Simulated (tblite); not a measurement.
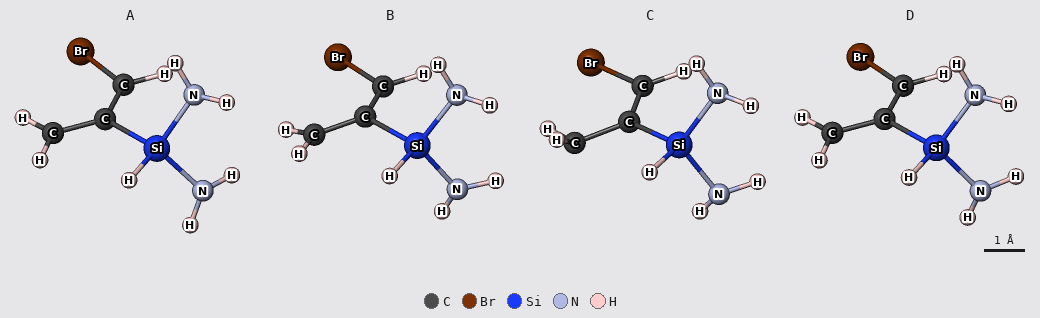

4 geometries from one relaxation of C3H8BrN2Si (multiplicity 2), in shuffled order. A ball-and-stick model, seen at a tilt.

Computed with tblite, GFN2-xTB geometry optimisation, gas phase. 

Put them in the order of the run, from the start to the converged end.

C, B, D, A. They are steps 0, 12, 40, 80, at +23.7 kcal/mol, +2.07 kcal/mol, +0.40 kcal/mol relative to the last. The largest move after the best rigid fit is that of an H atom, 0.68 Å. Largest moves by element: H 0.68 Å, Br 0.37 Å, C 0.27 Å, N 0.18 Å, Si 0.11 Å. Some distances before and after: C–C 1.479 → 1.367 Å, N–Si 1.787 → 1.723 Å, C–Si 1.852 → 1.910 Å, H–N 1.046 → 1.007 Å. Among the angles between lasting bonds that change: Br–C–H 122.5° → 112.8°, C–Si–N 108.0° → 117.0°, N–Si–H 110.4° → 119.3°. Among other motions, groups turn about N–Si by about 35°. After 80 geometry steps the energy has fallen by 23.7 kcal/mol. Cost: 0.59 s on 1 thread of Arm Neoverse V1, with other jobs on the host.
